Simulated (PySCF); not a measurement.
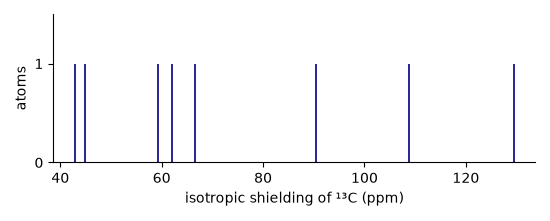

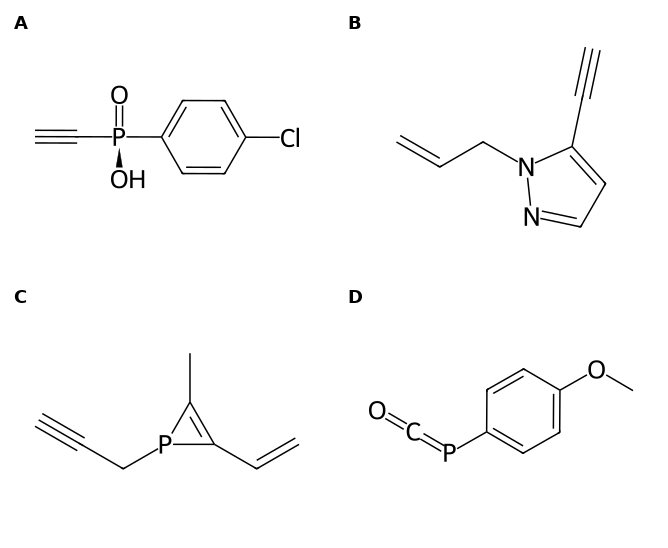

The sticks are computed shieldings of one of the molecules, for one fixed geometry (GFN2-xTB) with near-equal lines merged to their mean. Low shielding means a high chemical shift. Method: GIAO PBE0/pcSseg-1 NMR shielding, non-relativistic, gas phase (PySCF 2.14.0).

**Which molecule gives this pattern?**

B, `C#Cc1ccnn1CC=C`. Its 8 C atoms give lines at 42.9, 44.8, 59.3, 62.1, 66.6, 90.5, 108.9, 129.4 ppm.

The geometry is semi-empirical. Around P such bond lengths and angles can be off by a tenth of an ångström or more and by several degrees, and values that hang on the shape move with them.

Time and hardware: 4 timed runs behind this (PBE0/pcSseg-1 NMR shielding; inputs of 18 atoms) needed 1.7 to 3.1 min of wall time each, on one thread (processor not recorded).
